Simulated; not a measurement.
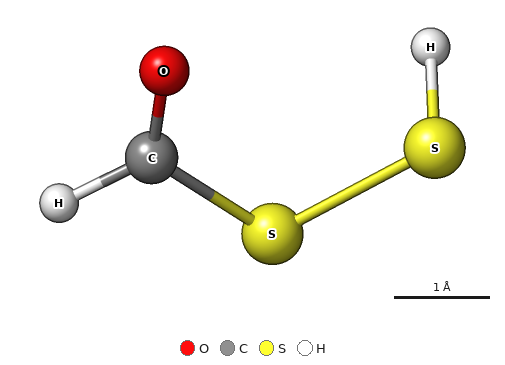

*The input geometry (ball-and-stick view, seen at a tilt).*

Bond lengths as drawn: C–H 1.11 Å, C–O 1.19 Å, C–S 1.78 Å, H–S 1.35 Å and S–S 2.03 Å.

**CH₂OS₂: single-point calculation**

System: CH₂OS₂, multiplicity 3.
Method: UKS SVWN5/LANL2DZ.

The geometry comes from this level: PBE0-D4/def2-TZVP.

### Input
```yaml
crystal:
  periodic: [false, false, false]
  atoms:
    - {symbol: O, position_ang: [0.734368, -0.687219, 1.252423]}
    - {symbol: C, position_ang: [0.962796, -0.575008, 0.089934]}
    - {symbol: S, position_ang: [0.076182, 0.424625, -1.086675]}
    - {symbol: S, position_ang: [-1.279436, 1.415385, 0.062551]}
    - {symbol: H, position_ang: [1.780546, -1.106620, -0.436225]}
    - {symbol: H, position_ang: [-2.232356, 0.464837, 0.071692]}
basis:
  gaussian: {orbitals: LANL2DZ, nuclear_model: gaussian}
magnetization: {spin_polarized: true, initial_magnetization: 2}
hamiltonian: {xc: {name: SVWN5}}
accuracy: high
output: {forces: true}
```

Hardware: 2 threads of Arm Neoverse V2, 23 GiB of memory available, shared host.

Run as:
```bash
dft run in.yaml --threads 2 --pin off --events-out ev --progress --plain --max-ram 4352MiB
```

### The program's output
```
Error: [file] can't be read: No such file or directory (os error 2)
```

### Outcome

- outcome: refused by the program

### Diagnosis

A setting was made wrong on purpose: basis. The program refused the input: “[file] can't be read: No such file or directory (os error 2)”

Timing: the run behind this (6 atoms in its input) lasted 0.05 s of wall time on 2 threads of Arm Neoverse V2. The machine was shared, and the program was a development build.
